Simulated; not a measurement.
```sh
dft run in.yaml --threads 4 --pin off --events-out ev --progress --plain --max-ram 10444MiB
```

```yaml
crystal:
  periodic: [false, false, false]
  atoms:
    - {symbol: O, position_ang: [0.717216, -1.654203, 0.102547]}
    - {symbol: C, position_ang: [1.052033, -0.508108, -0.011679]}
    - {symbol: S, position_ang: [2.746096, -0.036698, -0.136741]}
    - {symbol: O, position_ang: [0.198682, 0.515314, -0.055983]}
    - {symbol: Si, position_ang: [-1.453360, 0.130340, 0.060254]}
    - {symbol: H, position_ang: [2.515515, 1.281307, -0.237369]}
    - {symbol: H, position_ang: [-1.858838, -0.721170, -1.077970]}
    - {symbol: H, position_ang: [-2.093373, 1.461462, -0.020323]}
    - {symbol: H, position_ang: [-1.735468, -0.514344, 1.360161]}
basis:
  gaussian: {orbitals: def2-TZVPP}
correlation: {method: ccsd_t}
```

Describe the molecule in this file.

It has 9 atoms: 1 carbon, 4 hydrogen, 2 oxygen, 1 sulfur and 1 silicon (CH₄O₂SSi). SMILES: `O=C(S)O[SiH3]`. It has no ring. Among its groups: Si–H bond, Si–O bond. The point group is Cs. Coordination: 1 C trigonal planar; 1 S bent; 1 O bent; 1 Si tetrahedral.

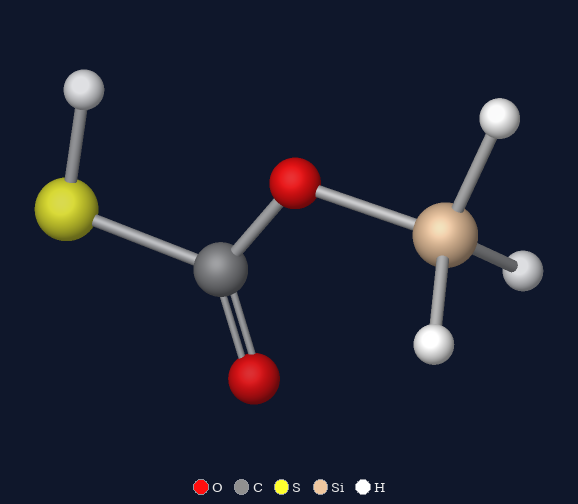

A run of the CCSD(T)/def2-TZVPP single point behind this (9 atoms in its input) took 89 s on 4 threads of Arm Neoverse V2. The host was shared, so the time is rough. The program was a development build.
